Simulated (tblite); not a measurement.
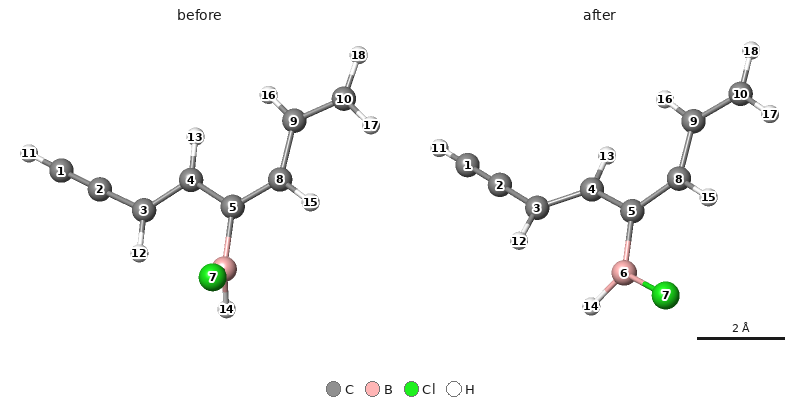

The structure of C₈H₈BCl before (left) and after (right) a relaxation, at one scale.

Style: ball-and-stick. Shown at a tilt.

Theory: tblite 0.8.0, GFN2-xTB geometry optimisation, gas phase. 

Summarise the run.

Answer. After 115 geometry steps the energy has fallen by 13.3 kcal/mol. Cl7 moves most after the best rigid fit: 1.36 Å. Largest moves by element: Cl 1.36 Å, H 0.89 Å, C 0.23 Å, B 0.11 Å. Among the contacts that change: B6–Cl7 1.823 → 1.702 Å, C5–C8 1.316 → 1.367 Å, C8–C9 1.466 → 1.434 Å, C9–H16 1.051 → 1.081 Å. Bond angles that change, for instance: C3–C4–C5 117.2° → 124.9°, C8–C9–H16 125.5° → 118.5°, C5–C4–H13 123.8° → 117.5°. Groups turn about C5–B6 by about 55°, C4–C5 by about 25°. Cost: 0.85 s on 1 thread of Arm Neoverse V2, on a shared host.
